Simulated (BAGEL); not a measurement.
# HF/6-31G(d) (density fitting with qzvpp-jkfit, spherical functions) run of CHF3Se (SMILES FC(F)(F)[SeH])

What is the energy change on altering one bond length of CHF3Se at HF/6-31G* (density fitting with qzvpp-jkfit, spherical functions)? 

The calculation is run with BAGEL 1.2.2.

7 further runs of the same task are left out: 6 that didn't finish, 1 set aside as unsound or not needed. Runs told in other sessions of the task aren't counted.

### 1 The system as given

CHF3Se has 6 atoms, charge 0, and is taken as a singlet. As SMILES, `FC(F)(F)[SeH]`. The coordinates come from a PBE0-D4/def2-TZVP relaxation.

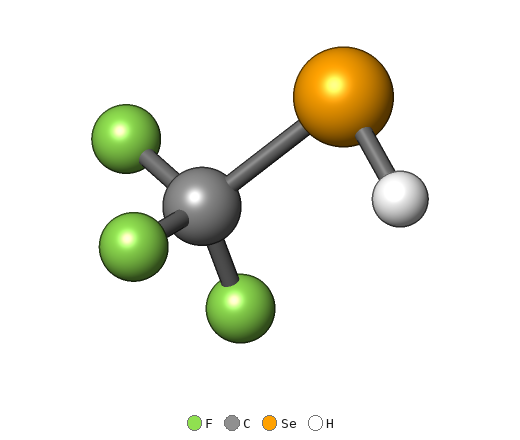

Viewed from a chosen angle; fluorine green, carbon grey, selenium orange, hydrogen white.

### 2 A single-point energy at HF/6-31G(d) (density fitting with qzvpp-jkfit, spherical functions)

input.json reads:

```json
{ "bagel" : [

{
  "title" : "molecule",
  "basis" : "6-31gs.json",
  "df_basis" : "qzvpp-jkfit",
  "angstrom" : true,
  "geometry" : [
    { "atom" : "F", "xyz" : [    0.620400,   -0.978100,    1.270800 ] },
    { "atom" : "C", "xyz" : [    0.256400,   -0.401900,    0.127100 ] },
    { "atom" : "F", "xyz" : [   -0.450700,   -1.283100,   -0.576300 ] },
    { "atom" : "F", "xyz" : [    1.356600,   -0.131100,   -0.571000 ] },
    { "atom" : "Se", "xyz" : [   -0.771700,    1.208900,    0.561900 ] },
    { "atom" : "H", "xyz" : [   -0.968800,    1.521300,   -0.858800 ] }
  ]
},
{ "title" : "hf" },
{ "title" : "print", "file" : "orbitals.molden", "orbitals" : true }

]}
```

The basis set 6-31G* is read from a file made from the Basis Set Exchange's data (not shown).

On the command line:

```console
$ BAGEL_NUM_THREADS=1 BAGEL input.json > input.out
```

The log of the run:

```text
* using 1 threads per process

  ===============================================================
  ===============================================================

  *** Geometry ***

  { "atom" : "F", "xyz" : [      1.172386,     -1.848341,      2.401464 ] },
  { "atom" : "C", "xyz" : [      0.484526,     -0.759481,      0.240184 ] },
  { "atom" : "F", "xyz" : [     -0.851700,     -2.424708,     -1.089049 ] },
  { "atom" : "F", "xyz" : [      2.563602,     -0.247743,     -1.079034 ] },
  { "atom" : "Se", "xyz" : [     -1.458302,      2.284490,      1.061837 ] },
  { "atom" : "H", "xyz" : [     -1.830767,      2.874840,     -1.622897 ] },

  Number of auxiliary basis functions:      590

  Since a DF basis is specified, we compute 2- and 3-index integrals:
    o Being stored without compression. Storage requirement is 0.038 GB

  Number of basis functions:       90
  Number of electrons      :       68

    * METHOD: MOLECULE                             0.41

  *** RHF ***

  === Nuclear Repulsion ===
   375.0568629486

      * DIIS with orbital gradients will be used.

  === RHF iteration (6-31gs.json) ===
      0      -2736.03425288          0.02172972           0.14
      1      -2736.19109034          0.01483897           0.13
      2      -2736.28445953          0.00116005           0.13
      3      -2736.28606765          0.00033703           0.13
      4      -2736.28616158          0.00007682           0.13
      5      -2736.28616959          0.00001992           0.13
      6      -2736.28617006          0.00000625           0.13
      7      -2736.28617010          0.00000143           0.13
      8      -2736.28617010          0.00000056           0.13
      9      -2736.28617010          0.00000025           0.13
     10      -2736.28617010          0.00000007           0.13
     11      -2736.28617010          0.00000002           0.13
     12      -2736.28617010          0.00000001           0.13
    * SCF iteration converged.

    * Permanent dipole moment:
           (    0.319957,    -0.502309,     0.191134) a.u.

    * METHOD: HF                                   1.96

    * METHOD: PRINT                                0.02

  ===============================================================
```

Wall time 2.5 s (1 thread of Arm Neoverse V1, shared host); peak memory 0.16 GiB.

### 3 The distorted shape, same level

input.json reads:

```json
{ "bagel" : [

{
  "title" : "molecule",
  "basis" : "6-31gs.json",
  "df_basis" : "qzvpp-jkfit",
  "angstrom" : true,
  "geometry" : [
    { "atom" : "F", "xyz" : [       0.928826,      -1.461334,       1.140362 ] },
    { "atom" : "C", "xyz" : [       0.564826,      -0.885134,      -0.003338 ] },
    { "atom" : "F", "xyz" : [      -0.142274,      -1.766334,      -0.706738 ] },
    { "atom" : "F", "xyz" : [       1.665026,      -0.614334,      -0.701438 ] },
    { "atom" : "Se", "xyz" : [      -0.771700,       1.208900,       0.561900 ] },
    { "atom" : "H", "xyz" : [      -0.968800,       1.521300,      -0.858800 ] }
  ]
},

{ "title" : "hf" },

{ "title" : "print", "file" : "orbitals.molden", "orbitals" : true }

]}
```

The basis set 6-31G* is read from a file made from the Basis Set Exchange's data (not shown).

On the command line:

```console
$ BAGEL_NUM_THREADS=1 BAGEL input.json > input.out
```

The log of the run:

```text
* using 1 threads per process

  ===============================================================
  ===============================================================

  *** Geometry ***

  { "atom" : "F", "xyz" : [      1.755227,     -2.761521,      2.154972 ] },
  { "atom" : "C", "xyz" : [      1.067366,     -1.672661,     -0.006308 ] },
  { "atom" : "F", "xyz" : [     -0.268859,     -3.337888,     -1.335541 ] },
  { "atom" : "F", "xyz" : [      3.146443,     -1.160923,     -1.325526 ] },
  { "atom" : "Se", "xyz" : [     -1.458302,      2.284490,      1.061837 ] },
  { "atom" : "H", "xyz" : [     -1.830767,      2.874840,     -1.622897 ] },

  Number of auxiliary basis functions:      590

  Since a DF basis is specified, we compute 2- and 3-index integrals:
    o Being stored without compression. Storage requirement is 0.038 GB

  Number of basis functions:       90
  Number of electrons      :       68

    * METHOD: MOLECULE                             0.42

  *** RHF ***

  === Nuclear Repulsion ===
   332.4276034944

      * DIIS with orbital gradients will be used.

  === RHF iteration (6-31gs.json) ===
      0      -2735.92073554          0.02376313           0.14
      1      -2736.06981197          0.01858854           0.14
      2      -2736.21809937          0.00114624           0.14
      3      -2736.21984668          0.00043000           0.14
      4      -2736.22003974          0.00009148           0.13
      5      -2736.22005650          0.00004024           0.13
      6      -2736.22005830          0.00001568           0.14
      7      -2736.22005867          0.00000333           0.13
      8      -2736.22005869          0.00000154           0.14
      9      -2736.22005869          0.00000063           0.14
     10      -2736.22005869          0.00000021           0.13
     11      -2736.22005869          0.00000008           0.14
     12      -2736.22005869          0.00000003           0.13
     13      -2736.22005869          0.00000001           0.14
     14      -2736.22005869          0.00000000           0.14
    * SCF iteration converged.

    * Permanent dipole moment:
           (    0.254106,    -0.399084,     0.218654) a.u.

    * METHOD: HF                                   2.36

    * METHOD: PRINT                                0.02

  ===============================================================
```

Run time: 3 s. Hardware: 1 thread of Arm Neoverse V1, shared host; peak memory 0.16 GiB.

### 4 What came out

At HF/6-31G* (density fitting with qzvpp-jkfit, spherical functions):

| quantity | value |
| --- | --- |
| first shape: total energy | -2736.28617 Eh |
| first shape: dipole moment | 1.59 D |
| first shape: HOMO energy | -10.41 eV |
| first shape: LUMO energy | 2.85 eV |
| first shape: HOMO–LUMO gap | 13.26 eV |
| distorted shape: total energy | -2736.22006 Eh |
| distorted shape: dipole moment | 1.32 D |
| distorted shape: HOMO energy | -10.22 eV |
| distorted shape: LUMO energy | 0.19 eV |
| distorted shape: HOMO–LUMO gap | 10.41 eV |
| energy change with the C2–Se5 bond stretched from 1.960 to 2.548 Å | 1.799 eV |

With the C2–Se5 bond stretched from 1.960 to 2.548 Å the energy rises by 1.80 eV (174 kJ/mol). The first shape isn't relaxed at this level, so the change isn't measured from a minimum.
